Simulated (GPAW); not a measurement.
# free-standing square Re monolayer, spacing 2.904 A: cost and accuracy of the smearing

Two starts of free-standing square Re monolayer, spacing 2.904 A are run at each rung of the smearing. Which rung is enough?

Calculated with GPAW 26.7.0; PBE; plane waves with GPAW's PAW setups, scalar-relativistic.

### 1. The structure

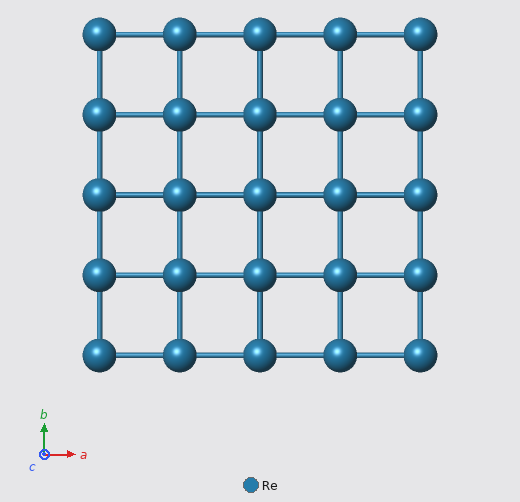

Start, viewed from above; rhenium blue. 4×4×1 cells are drawn. Some periodic images of atoms are drawn too.

The cell holds 1 atom: 1 Re. Cell: a = 2.904 Å, b = 2.904 Å, c = 14.000 Å, α = 90.0°, β = 90.0°, γ = 90.0°. model lattice. Vacuum lies along c.

### 2. Rung 1 (width 0.4 eV), start ferro +

A wide smearing converges easily but acts like a high temperature on the moments; each rung narrows it.

The input, order1.py:

```python
import json
import numpy as np
from ase import Atoms
from ase.parallel import paropen, parprint
from gpaw import GPAW

atoms = Atoms(['Re'],
    cell=[[2.904, 0.0, 0.0],
         [0.0, 2.904, 0.0],
         [0.0, 0.0, 14.0]],
    scaled_positions=[[0.0, 0.0, 0.5]],
    pbc=True,
    magmoms=[1.0])
atoms.calc = GPAW(mode={'name': 'pw', 'ecut': 550},
    xc='PBE',
    kpts={'size': (10, 10, 1), 'gamma': True},
    occupations={'name': 'fermi-dirac', 'width': 0.4},
    convergence={'density': 1e-05, 'energy': 1e-05},
    maxiter=200,
    symmetry={'tolerance': 1e-4},
    txt='order1.txt')
e = atoms.get_potential_energy(force_consistent=True)
res = {'free_energy': e, 'energy_sigma0': atoms.get_potential_energy(), 'fermi_energy': atoms.calc.get_fermi_level()}
res['moments'] = atoms.get_magnetic_moments().tolist()
res['total'] = atoms.get_magnetic_moment()
parprint('site moments (muB):', np.round(res['moments'], 3))
parprint(f"total moment: {res['total']:.3f} muB")
parprint(f'free energy: {e:.6f} eV')
atoms.calc.write('order1.gpw')
with paropen('results.json', 'w') as f:
    json.dump(res, f)
```

The run is started by

```console
OMP_NUM_THREADS=1 python3 order1.py > order1.log
```

The program printed:

```text
site moments (muB): [0.436]
total moment: 0.566 muB
free energy: -7.577509 eV

--- order1.txt ---
Input parameters:
  mode=PW(ecut=550),
  convergence={'density': 1e-05, 'energy': 1e-05},
  kpts=MonkhorstPack(size=(10, 10, 1), gamma=True),
  maxiter=200,
  occupations=Occupations(name='fermi-dirac', width=0.4),
  symmetry=Symmetry(tolerance=0.0001),
  xc=XC(name='PBE')

Diagonalizing LCAO Hamiltonian
Converting LCAO to pw mode
   .------.
  /|      |
 * |      |
 | |      |
 | |      |
 | |      |
 | |      |
 | |      |
 | |      |
 | |      |
 Re|      |
 | |      |
 | |      |
 | |      |
 | |      |
 | |      |
 | |      |
 | .------.
 |/      /
 *------*

Atoms  # Å, Bohr magnetons
|   | symbol |        x |        y |        z |    initial magnetic moments |
|---|--------|----------|----------|----------|-----------------------------|
| 0 |     Re | 0.000000 | 0.000000 | 7.000000 | ( 0.0000,  0.0000,  1.0000) |

Unit cell  # Å
| periodic |        x |        y |         z |   lengths |    angles |
|----------|----------|----------|-----------|-----------|-----------|
|      yes | 2.904000 | 0.000000 |  0.000000 |  2.904000 | 90.000000 |
|      yes | 0.000000 | 2.904000 |  0.000000 |  2.904000 | 90.000000 |
|      yes | 0.000000 | 0.000000 | 14.000000 | 14.000000 | 90.000000 |

Number of symmetries: 16

BZ-sampling:
  Number of BZ points: 100
  Number of IBZ points: 21

  Monkhorst-Pack size: [10, 10, 1]
  Monkhorst-Pack shift: [0.05, 0.05, 0.0]

Plane wave coefficients: 3488
Cutoff: 550.0 eV

Spin-components: 2 (collinear spins)
Bands:           12
Projectors:      6
Spin-degeneracy: 1
Datatype:        complex128

Parallelization:
  kpt:    1
  domain: 1
  band:   1

Density:
  Valence electrons: 13.0
  Components: 2
  Grid points: [16 16 80]
  Charge: 0.0  # |e|

Potential:
  Grid points: [16 16 80]

[... setups left out ...]
Reference energy: -453687.555516  # eV

eigensolver:
  PPCG
  Converge bands: occupied
  niter=2

density mixing:
  MSR1-Mixer
  Pratt-step length: 0.05
  Maximum mixing coefficient: 0.75
  Old densities: 10
  SVD Regularization: 0.005
  Good broyden scale: 1.0
  Trust region scale: 1.0
  Backstep threshold: 4.0
  History deletion threshold: 6.0
  Fourier metric: weight=20.0, sigma=0.015

occupation numbers:
  Fermi-Dirac:
    width: 0.4000  # eV

poisson solver:
  ecut: 4400.0  # eV

xc functional:
  name: PBE with 2 nearest neighbor stencil

convergence criteria:
- Maximum integral of absolute [dens]ity change: 1e-05 electrons / valence electron
- Maximum [total energy] change in last 3 cyles: 1e-05 eV / valence electron
- Maximum integral of absolute [eigenst]ate change: 4e-08 eV^2 / valence electron
maximum number of iterations: 200

SCF iterations
|iter     |      energy | eigst |  dens |  magmom |
|---------|-------------|-------|-------|---------|
|iter:   1|       0s |   -6.910428 | -0.12 |       |  +1.0011|
|iter:   2|       2s |   -6.904157 | -1.51 | -1.13 |  +0.9878|
|iter:   3|       3s |   -6.887413 | -1.54 | -1.16 |  +0.7643|
|iter:   4|       4s |   -6.897633 | -2.03 | -1.58 |  +0.7189|
|iter:   5|       6s |   -6.894056 | -2.80 | -1.72 |  +0.6717|
|iter:   6|       7s |   -6.899135 | -3.43 | -2.01 |  +0.6022|
|iter:   7|       8s |   -6.901242 | -3.76 | -2.46 |  +0.5572|
|iter:   8|      10s |   -6.901502 | -4.56 | -3.12 |  +0.5547|
|iter:   9|      11s |   -6.901649 | -5.00 | -3.43 |  +0.5512|
|iter:  10|      13s |   -6.901718 | -5.64 | -3.90 |  +0.5520|
|iter:  11|      14s |   -6.901807 | -6.14 | -4.25 |  +0.5530|
|iter:  12|      15s |   -6.901938 | -6.54 | -4.31 |  +0.5547|
|iter:  13|      17s |   -6.902274 | -6.27 | -4.25 |  +0.5597|
|iter:  14|      18s |   -6.902601 | -6.32 | -4.26 |  +0.5642|
|iter:  15|      20s |   -6.902720 | -6.97 | -4.76 |  +0.5659|
|iter:  16|      20s |   -6.902720c| -7.69c| -5.19c|  +0.5659|

Converged in 16 steps
Energy contributions relative to reference atoms: (reference = -453687.555516)

Energy contributions:
  Kinetic:         -20.830563
  Coulomb:          17.403578
  Zero:              0.009488
  External:          0.000000
  Xc:               -2.810435
  Entropy:          -1.349578
  Spinorbit:         0.000000
  ----------------------------
  Free energy:      -7.577509
  Extrapolated:     -6.902720

dipole moment: (-9.918330, -9.918330, -0.000001)  # |e|*Ang

Total magnetic moment: (0.000000, 0.000000, 0.565914)

Local magnetic moments
|        x |        y |        z |
|----------|----------|----------|
| 0.000000 | 0.000000 | 0.435508 |  # Re   0

Fermi level: -2.722
Eigenvalues  # (at kpt = [0.000, 0.000, 0.000])
| band index |      eig [eV] | occ [0-1] |      eig [eV] | occ [0-1] |
|------------|---------------|-----------|---------------|-----------|
|          0 |       -44.689 |     1.000 |       -44.300 |     1.000 |
|          1 |       -44.424 |     1.000 |       -44.214 |     1.000 |
|          2 |       -44.424 |     1.000 |       -44.214 |     1.000 |
|          3 |        -8.019 |     1.000 |        -7.900 |     1.000 |
|          4 |        -5.649 |     0.999 |        -5.490 |     0.999 |
|          5 |        -4.065 |     0.966 |        -3.401 |     0.845 |
|          6 |        -1.666 |     0.067 |        -1.335 |     0.030 |
|          7 |        -1.666 |     0.067 |        -1.335 |     0.030 |
|          8 |        -1.507 |     0.046 |        -1.267 |     0.026 |
|          9 |        -0.562 |     0.004 |        -0.316 |     0.002 |
|         10 |         2.171 |     0.000 |         2.232 |     0.000 |
|         11 |         3.151 |     0.000 |         3.198 |     0.000 |

No gap
No difference between direct/indirect transitions
```

It took 25 s on 1 MPI rank of Intel Xeon Platinum 8488C (Sapphire Rapids), shared host; peak memory 0.21 GiB.

Spin moment in the augmentation sphere by atom:

| atom | spin moment in the augmentation sphere (μB) |
| --- | --- |
| Re1 | 0.436 |

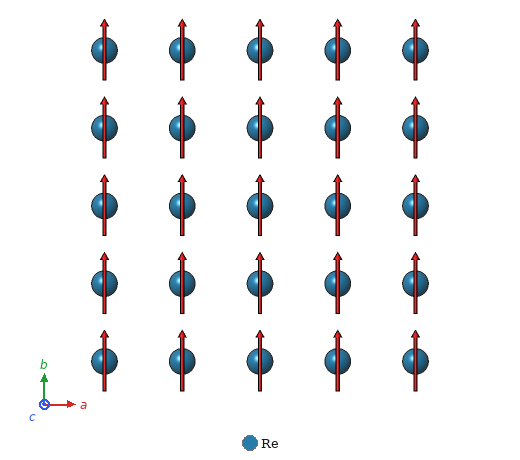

Spin moment in the augmentation sphere as arrows, the longest 0.436 μB. Up and down stand for the sign. Arrows give size and sign along the axis of quantisation, drawn up and down the page. 4×4×1 cells are drawn. Some periodic images of atoms are drawn too.

Read from the output:

```yaml
magnetization: 0.5659 μB
final_state: ferromagnetic
```

After 16 cycles the largest moment stands at 0.436 μB.

### 3. Rung 1 (width 0.4 eV), start antiferro q=(1/2,1/2,0) +-

The second start gives the energy difference between the two end states, the quantity that is followed up the ladder. Its q is in fractions of the reciprocal vectors of the first run's cell.

The input, order2.py:

```python
import json
import numpy as np
from ase import Atoms
from ase.parallel import paropen, parprint
from gpaw import GPAW

atoms = Atoms(['Re', 'Re'],
    cell=[[5.808, 0.0, 0.0],
         [2.904, 2.904, 0.0],
         [0.0, 0.0, 14.0]],
    scaled_positions=[[0.0, 0.0, 0.5],
         [0.5, 0.0, 0.5]],
    pbc=True,
    magmoms=[1.0, -1.0])
atoms.calc = GPAW(mode={'name': 'pw', 'ecut': 550},
    xc='PBE',
    kpts={'size': (5, 10, 1), 'gamma': True},
    occupations={'name': 'fermi-dirac', 'width': 0.4},
    convergence={'density': 1e-05, 'energy': 1e-05},
    maxiter=200,
    symmetry={'tolerance': 1e-4},
    txt='order2.txt')
e = atoms.get_potential_energy(force_consistent=True)
res = {'free_energy': e, 'energy_sigma0': atoms.get_potential_energy(), 'fermi_energy': atoms.calc.get_fermi_level()}
res['moments'] = atoms.get_magnetic_moments().tolist()
res['total'] = atoms.get_magnetic_moment()
parprint('site moments (muB):', np.round(res['moments'], 3))
parprint(f"total moment: {res['total']:.3f} muB")
parprint(f'free energy: {e:.6f} eV')
atoms.calc.write('order2.gpw')
with paropen('results.json', 'w') as f:
    json.dump(res, f)
```

The run is started by

```console
OMP_NUM_THREADS=1 python3 order2.py > order2.log
```

The program printed:

```text
UserWarning: Initial realspace grid (32,24,80) inconsistent with symmetries.
UserWarning: Using symmetrized grid: (32,32,80).

site moments (muB): [ 1.881 -1.881]
total moment: -0.000 muB
free energy: -15.362746 eV

--- order2.txt ---
Input parameters:
  mode=PW(ecut=550),
  convergence={'density': 1e-05, 'energy': 1e-05},
  kpts=MonkhorstPack(size=(5, 10, 1), gamma=True),
  maxiter=200,
  occupations=Occupations(name='fermi-dirac', width=0.4),
  symmetry=Symmetry(tolerance=0.0001),
  xc=XC(name='PBE')

Diagonalizing LCAO Hamiltonian
Converting LCAO to pw mode

       Re     Re

Atoms  # Å, Bohr magnetons
|   | symbol |        x |        y |        z |    initial magnetic moments |
|---|--------|----------|----------|----------|-----------------------------|
| 0 |     Re | 0.000000 | 0.000000 | 7.000000 | ( 0.0000,  0.0000,  1.0000) |
| 1 |     Re | 2.904000 | 0.000000 | 7.000000 | ( 0.0000,  0.0000, -1.0000) |

Number of symmetries: 8

BZ-sampling:
  Number of BZ points: 50
  Number of IBZ points: 18

  Monkhorst-Pack size: [5, 10, 1]
  Monkhorst-Pack shift: [0.0, 0.05, 0.0]

Plane wave coefficients: 6925
Cutoff: 550.0 eV

Spin-components: 2 (collinear spins)
Bands:           20
Projectors:      12
Spin-degeneracy: 1
Datatype:        complex128

Parallelization:
  kpt:    1
  domain: 1
  band:   1

Density:
  Valence electrons: 26.0
  Components: 2
  Grid points: [32 32 80]
  Charge: 0.0  # |e|

Potential:
  Grid points: [32 32 80]

[... setups left out ...]
Reference energy: -907375.111031  # eV

convergence criteria:
- Maximum integral of absolute [dens]ity change: 1e-05 electrons / valence electron
[...]
|iter:  20|     118s |  -14.401919 | -6.01 | -3.87 |  -0.0000|
|iter:  21|     124s |  -14.401756 | -6.75 | -4.11 |  -0.0000|
|iter:  22|     131s |  -14.401777c| -7.34 | -5.00 |  -0.0000|
|iter:  23|     134s |  -14.401783c| -7.62c| -5.39c|  -0.0000|

Converged in 23 steps
Energy contributions relative to reference atoms: (reference = -907375.111031)

Energy contributions:
  Kinetic:         -34.050607
  Coulomb:          28.612938
  Zero:             -0.015915
  External:          0.000000
  Xc:               -7.987235
  Entropy:          -1.921927
  Spinorbit:         0.000000
  ----------------------------
  Free energy:     -15.362746
  Extrapolated:    -14.401783

dipole moment: (-39.650109, -19.825053, -0.000003)  # |e|*Ang

Total magnetic moment: (0.000000, 0.000000, -0.000000)

Local magnetic moments
|        x |        y |         z |
|----------|----------|-----------|
| 0.000000 | 0.000000 |  1.880794 |  # Re   0
| 0.000000 | 0.000000 | -1.880796 |  # Re   1

Fermi level: -2.398
Eigenvalues  # (at kpt = [0.000, 0.000, 0.000])
| band index |      eig [eV] | occ [0-1] |      eig [eV] | occ [0-1] |
|------------|---------------|-----------|---------------|-----------|
|          0 |       -44.956 |     1.000 |       -44.956 |     1.000 |
|        ... |               |           |               |           |
|          4 |       -43.651 |     1.000 |       -43.651 |     1.000 |
|          5 |       -43.525 |     1.000 |       -43.525 |     1.000 |
|          6 |        -7.778 |     1.000 |        -7.778 |     1.000 |
|          7 |        -5.608 |     1.000 |        -5.608 |     1.000 |
[...]
|         16 |        -0.097 |     0.003 |        -0.097 |     0.003 |
|         17 |         1.357 |     0.000 |         1.357 |     0.000 |
|         18 |         2.746 |     0.000 |         3.014 |     0.000 |
|         19 |         3.014 |     0.000 |         3.014 |     0.000 |

No gap
No difference between direct/indirect transitions
```

The job ended after 2.4 min (1 MPI rank; peak memory 0.42 GiB).

Spin moment in the augmentation sphere by atom:

```
atom  spin moment in the augmentation sphere (μB)
 Re1                                         1.88
 Re2                                        -1.88
```

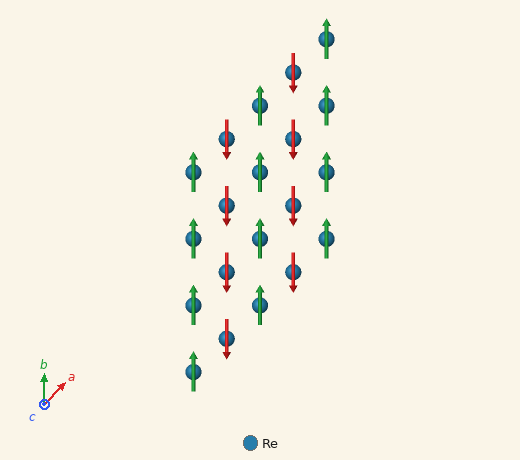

Spin moment in the augmentation sphere as arrows, the longest 1.88 μB. Up and down stand for the sign. Arrows give size and sign along the axis of quantisation, drawn up and down the page. The two directions have two colours. 2×3×1 cells are drawn. Some periodic images of atoms are drawn too.

Read from the output:

```
magnetization : 0 μB
final state   : antiferromagnetic
```

This start lies -103.9 meV a seeded atom from the first; its largest moment is 1.88 μB.

### 4. Rung 2 (width 0.2 eV), start ferro +

order1.py is the script of step 2 with these lines changed:

```diff
@@ -16,3 +16,3 @@
     kpts={'size': (10, 10, 1), 'gamma': True},
-    occupations={'name': 'fermi-dirac', 'width': 0.4},
+    occupations={'name': 'fermi-dirac', 'width': 0.2},
     convergence={'density': 1e-05, 'energy': 1e-05},
```

The run is started by

```console
OMP_NUM_THREADS=1 python3 order1.py > order1.log
```

The program printed:

```text
site moments (muB): [1.012]
total moment: 1.322 muB
free energy: -7.108301 eV

--- order1.txt ---
Input parameters:
  mode=PW(ecut=550),
  convergence={'density': 1e-05, 'energy': 1e-05},
  kpts=MonkhorstPack(size=(10, 10, 1), gamma=True),
  maxiter=200,
  occupations=Occupations(name='fermi-dirac', width=0.2),
  symmetry=Symmetry(tolerance=0.0001),
  xc=XC(name='PBE')

Diagonalizing LCAO Hamiltonian
[...]
|          3 |        -7.987 |     1.000 |        -7.723 |     1.000 |
|          4 |        -5.654 |     1.000 |        -5.279 |     1.000 |
[...]
|          8 |        -1.582 |     0.007 |        -1.007 |     0.000 |
|          9 |        -0.609 |     0.000 |        -0.068 |     0.000 |
|         10 |         2.119 |     0.000 |         2.296 |     0.000 |
|         11 |         3.109 |     0.000 |         3.261 |     0.000 |

No gap
No difference between direct/indirect transitions


[key lines of the parts left out:]
Free energy:      -7.108301
Converged in 16 steps
dipole moment: (-9.922119, -9.922119, -0.000001)  # |e|*Ang
Fermi level: -2.584
```

Run time: 26 s. Hardware: 1 MPI rank; peak memory 0.21 GiB.

Numbers from this step:

```
magnetization  : 1.322 μB
final state    : ferromagnetic
largest moment : 1.012 μB
```

The largest moment moves by +0.58 μB from rung 1, at 1.0 times its CPU time.

### 5. Rung 2 (width 0.2 eV), start antiferro q=(1/2,1/2,0) +-

order2.py is the script of step 3 with these lines changed:

```diff
@@ -17,3 +17,3 @@
     kpts={'size': (5, 10, 1), 'gamma': True},
-    occupations={'name': 'fermi-dirac', 'width': 0.4},
+    occupations={'name': 'fermi-dirac', 'width': 0.2},
     convergence={'density': 1e-05, 'energy': 1e-05},
```

The run is started by

```console
OMP_NUM_THREADS=1 python3 order2.py > order2.log
```

The program printed:

```text
UserWarning: Initial realspace grid (32,24,80) inconsistent with symmetries.
UserWarning: Using symmetrized grid: (32,32,80).

site moments (muB): [ 2.233 -2.233]
total moment: 0.000 muB
free energy: -14.711095 eV

--- order2.txt ---
Input parameters:
  mode=PW(ecut=550),
  convergence={'density': 1e-05, 'energy': 1e-05},
  kpts=MonkhorstPack(size=(5, 10, 1), gamma=True),
  maxiter=200,
[...]
|          6 |        -7.677 |     1.000 |        -7.677 |     1.000 |
|          7 |        -5.515 |     1.000 |        -5.515 |     1.000 |
[...]
|         16 |         0.063 |     0.000 |         0.063 |     0.000 |
|         17 |         1.485 |     0.000 |         1.485 |     0.000 |
|         18 |         2.187 |     0.000 |         3.098 |     0.000 |
|         19 |         3.098 |     0.000 |         3.098 |     0.000 |

No gap
No difference between direct/indirect transitions


[key lines of the parts left out:]
Free energy:     -14.711095
Converged in 17 steps
dipole moment: (-39.668644, -19.834319, -0.000003)  # |e|*Ang
Fermi level: -2.164
```

Run time: 1.9 min. Hardware: 1 MPI rank; peak memory 0.43 GiB.

Numbers from this step:

```
magnetization  : 0 μB
final state    : antiferromagnetic
largest moment : 2.233 μB
```

This start lies -247.2 meV a seeded atom from the first, a change of -143.4 meV since rung 1; its largest moment is 2.23 μB.

### 6. Rung 3 (width 0.1 eV), start ferro +

order1.py is the script of step 4 with these lines changed:

```diff
@@ -16,3 +16,3 @@
     kpts={'size': (10, 10, 1), 'gamma': True},
-    occupations={'name': 'fermi-dirac', 'width': 0.2},
+    occupations={'name': 'fermi-dirac', 'width': 0.1},
     convergence={'density': 1e-05, 'energy': 1e-05},
```

The run is started by

```console
OMP_NUM_THREADS=1 python3 order1.py > order1.log
```

The program printed:

```text
site moments (muB): [1.02]
total moment: 1.334 muB
free energy: -7.006365 eV

--- order1.txt ---
Input parameters:
  mode=PW(ecut=550),
  convergence={'density': 1e-05, 'energy': 1e-05},
  kpts=MonkhorstPack(size=(10, 10, 1), gamma=True),
  maxiter=200,
  occupations=Occupations(name='fermi-dirac', width=0.1),
  symmetry=Symmetry(tolerance=0.0001),
  xc=XC(name='PBE')

Diagonalizing LCAO Hamiltonian
[...]
|          3 |        -7.978 |     1.000 |        -7.734 |     1.000 |
|          4 |        -5.667 |     1.000 |        -5.280 |     1.000 |
[...]
|          8 |        -1.574 |     0.000 |        -0.989 |     0.000 |
|          9 |        -0.591 |     0.000 |        -0.103 |     0.000 |
|         10 |         2.114 |     0.000 |         2.319 |     0.000 |
|         11 |         3.106 |     0.000 |         3.284 |     0.000 |

No gap
No difference between direct/indirect transitions


[key lines of the parts left out:]
Free energy:      -7.006365
Converged in 15 steps
dipole moment: (-9.920180, -9.920180, -0.000001)  # |e|*Ang
Fermi level: -2.566
```

Run time: 25 s. Hardware: 1 MPI rank; peak memory 0.21 GiB.

Read from the output:

```
magnetization  : 1.334 μB
final state    : ferromagnetic
largest moment : 1.020 μB
```

The largest moment moves by +0.01 μB from rung 2, at 0.98 times its CPU time.

### 7. Rung 3 (width 0.1 eV), start antiferro q=(1/2,1/2,0) +-

order2.py is the script of step 5 with these lines changed:

```diff
@@ -17,3 +17,3 @@
     kpts={'size': (5, 10, 1), 'gamma': True},
-    occupations={'name': 'fermi-dirac', 'width': 0.2},
+    occupations={'name': 'fermi-dirac', 'width': 0.1},
     convergence={'density': 1e-05, 'energy': 1e-05},
```

The run is started by

```console
OMP_NUM_THREADS=1 python3 order2.py > order2.log
```

The program printed:

```text
UserWarning: Initial realspace grid (32,24,80) inconsistent with symmetries.
UserWarning: Using symmetrized grid: (32,32,80).

site moments (muB): [ 2.256 -2.256]
total moment: 0.000 muB
free energy: -14.545849 eV

--- order2.txt ---
Input parameters:
  mode=PW(ecut=550),
  convergence={'density': 1e-05, 'energy': 1e-05},
  kpts=MonkhorstPack(size=(5, 10, 1), gamma=True),
  maxiter=200,
[...]
|          6 |        -7.660 |     1.000 |        -7.660 |     1.000 |
|          7 |        -5.498 |     1.000 |        -5.498 |     1.000 |
[...]
|         16 |         0.087 |     0.000 |         0.087 |     0.000 |
|         17 |         1.503 |     0.000 |         1.503 |     0.000 |
|         18 |         3.111 |     0.000 |         3.111 |     0.000 |
|         19 |         3.111 |     0.000 |         3.111 |     0.000 |

No gap
No difference between direct/indirect transitions


[key lines of the parts left out:]
Free energy:     -14.545849
Converged in 16 steps
dipole moment: (-39.671685, -19.835840, -0.000003)  # |e|*Ang
Fermi level: -2.123
```

It took 1.8 min on 1 MPI rank; peak memory 0.43 GiB.

Numbers from this step:

| Quantity | Value |
| --- | --- |
| magnetization | 0 μB |
| final state | antiferromagnetic |
| largest moment | 2.256 μB |

This start lies -266.6 meV a seeded atom from the first, a change of -19.3 meV since rung 2; its largest moment is 2.26 μB.

(Continued in part 2 of 2.)

[Logs and program files are shortened in this print: banners, set-up blocks, solver, clock and traceback lines can be left out without a mark of their own.]

[Logs are printed without paths, hosts, clocks, repeated set-up lines and the standing remarks that a program may print on its own settings, such as how far it seeks lower states.]

[Hosts, paths, dates, database ids (printed as entryN), source tags and the programs' standing remarks are cut or masked in the printed files.]

[Where a cell is said to come from a database of computed structures, the database is the Materials Project.]
